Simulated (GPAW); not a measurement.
# Property calculation, with input and output: CH2AlN

- system: CH2AlN
- method: PBE/real-space grid, scalar-relativistic datasets (GPAW 26.7.0)

The geometry comes from this level: GFN2-xTB.

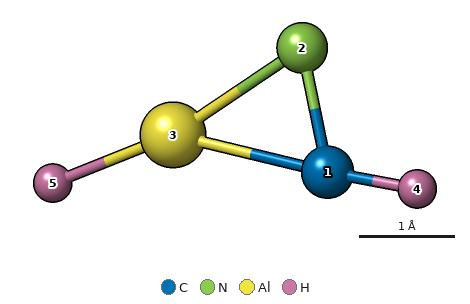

**Figure 1.** The structure (ball-and-stick view, seen at a tilt; atoms are numbered from 1 in the order of the input). Sticks mark near contacts.

### The input (CH2AlN_sp.py)
```python
import numpy as np
from ase import Atoms
from ase.units import Bohr, Debye
from gpaw import GPAW

# Set up the molecule
positions_bohr = np.array(
              [[ -1.266797,  -1.206779,  -0.239391],
               [  0.239164,  -1.201771,   1.831088],
               [  1.229513,   1.418391,  -0.065857],
               [ -2.660073,  -2.747341,  -0.259781],
               [  2.458194,   3.737519,  -1.266060]])
system = Atoms(['C', 'N', 'Al', 'H', 'H'], positions=positions_bohr * Bohr)
system.center(vacuum=4.5)

# GPAW settings
calc = GPAW(mode='fd', h=0.18, xc='PBE', maxiter=100, symmetry='off', txt='CH2AlN.txt')
system.calc = calc

energy = system.get_potential_energy()
print(f'Energy: {energy:.5f} eV')
forces = system.get_forces()
print('Forces (eV/Ang)')
for symbol, f in zip(system.symbols, forces):
    print(f'{symbol:2} {f[0]:9.4f} {f[1]:9.4f} {f[2]:9.4f}')
dipole = system.get_dipole_moment() / Debye
print(f'Dipole                  {np.linalg.norm(dipole):.3f} D')
homo, lumo = calc.get_homo_lumo()
print(f'HOMO                    {homo:.3f} eV')
print(f'LUMO = {lumo:.3f} eV')
print(f'Gap = {lumo - homo:.3f} eV')
```

Hardware: 1 thread of Arm Neoverse V2, 24 GiB of memory available, shared host.

Launch command:
```bash
OMP_NUM_THREADS=1 python CH2AlN_sp.py
```

### The program's output
```
Energy: -24.38188 eV
Forces (eV/Ang)
C     1.7523    0.6916    1.5218
N    -0.7786   -0.7665   -0.1022
Al   -1.0760   -0.5251   -0.8321
H    -0.3108    0.0022   -0.4256
H     0.4077    0.5651   -0.1361
Dipole                  2.490 D
HOMO                    -4.535 eV
LUMO = -2.018 eV
Gap = 2.516 eV
```

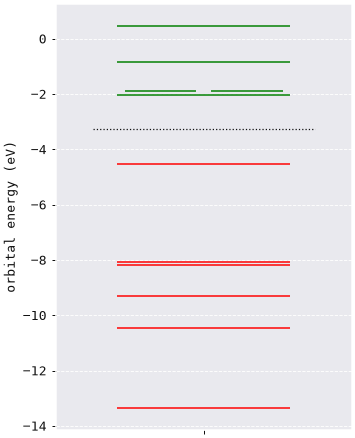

**Figure 2.** Orbital energies near the frontier; the dotted line parts filled from empty levels, and levels within 0.02 eV of each other stand side by side. Highest filled −4.53 eV, lowest empty −2.02 eV, 2.51 eV apart.

### Summary

```json
{"quantity": "outcome", "value": "converged"}
{"quantity": "energy relative to the program's reference atoms", "value": "−24.3819 eV"}
{"quantity": "largest force", "value": "2.422 eV/Å"}
{"quantity": "HOMO", "value": "−4.53 eV"}
{"quantity": "LUMO", "value": "−2.02 eV"}
{"quantity": "dipole moment", "value": "2.49 D"}
{"quantity": "wall time", "value": "17 s"}
{"quantity": "peak memory", "value": "0.63 GiB"}
```
